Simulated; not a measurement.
CH3AlCl2O

```tsv
atom	x (Å)	y (Å)	z (Å)
Al	0.5101	1.3023	0.6383
Cl	2.5714	0.9498	0.6380
Cl	-0.2468	3.0886	1.3941
O	-0.5636	0.1644	0.0346
C	-0.5595	-1.1079	-0.5520
H	-1.0387	-1.0686	-1.5455
H	-1.1346	-1.8152	0.0706
H	0.4615	-1.5133	-0.6782
```

Geometry: r2SCAN-D4/def2-SVP.

Computed with an electronic-structure code, RKS PBE0-D4/def2-TZVP.

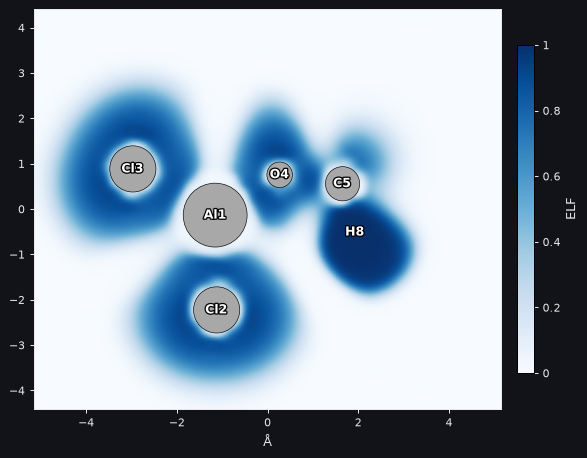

Figure 1. Electron localisation function on the plane of atoms O4, C5 and H8. Grey discs cover the atomic cores.

Q: Read the bonding off the picture.

A: The section cuts through Al, Cl, O, C and H sites. C–O (1.40 Å): the ELF peaks at about 0.85 between the atoms; a polar covalent bond. Al–O (1.68 Å): the ELF peaks at about 0.85 in the valence shell of O, 0.6 Å from its nucleus, and is about 0.40 at the midpoint. Al–Cl (2.08 Å): the ELF peaks at about 0.85 in the valence shell of Cl, 0.9 Å from its nucleus, and is about 0.80 at the midpoint. C–H (1.11 Å): the ELF climbs to about 1 towards the hydrogen, as it does in any bond to H; an ordinary covalent bond to hydrogen. The ELF also peaks beside Cl2, Cl3 and O4, away from the bonds: lone-pair regions.

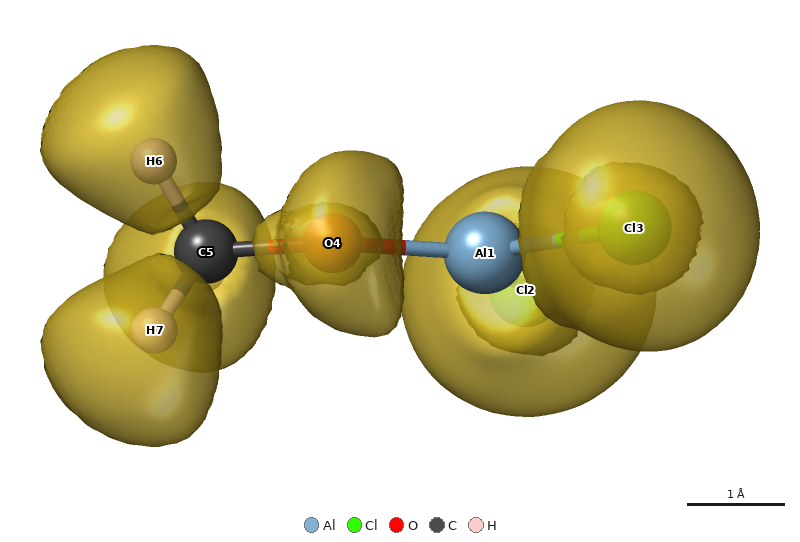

Figure 2. Isosurface of the ELF at 0.75 (yellow), seen from one side. Only the valence region is drawn (cores and ρ < 0.01 e/Å³ removed).

Q: Identify the bonds, lone pairs and shells in this picture.

A: The surface consists of three regions around hydrogen nuclei, two regions on Cl in which the atom's valence shell and bonds are merged and one region on O in which the atom's valence shell and bonds are merged.

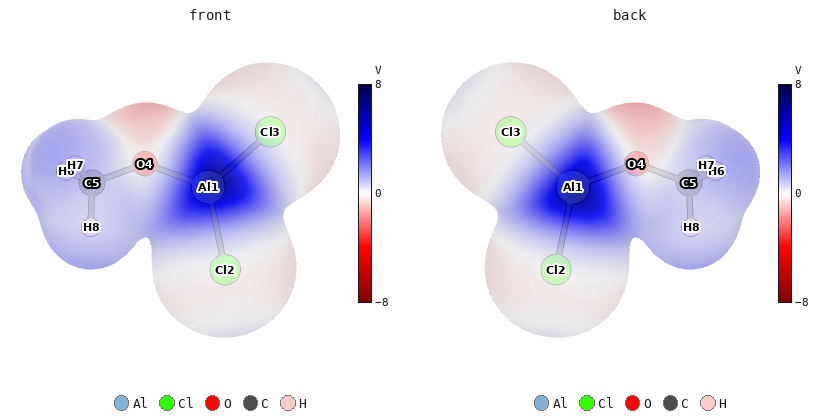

Figure 3. The electrostatic potential painted on the density surface at 0.004 e/bohr³, seen from the front and from behind; the colour scale runs from red (negative) to blue (positive).

Q: Where is the surface potential most negative and most positive?

A: The most negative region (about −1.1 V) lies over O4, the most positive (about +6.1 V) over Al1. Cl2 shows a σ-hole: about +0.3 V at the tip opposite its bond, against about −0.2 V on its flanks. Cl3 shows a σ-hole: about +0.2 V at the tip opposite its bond, against about −0.3 V on its flanks. O4 is a likely acceptor of a hydrogen bond.

The PBE0-D4/def2-TZVP single point behind this (8 atoms in its input) needed 2.2 s of wall time on 4 threads of Arm Neoverse V2. The command was `dft run in.yaml --threads 4 --pin off --events-out ev --progress --plain --max-ram 3916MiB`. The host was shared, so the time is rough. The program was a development build.
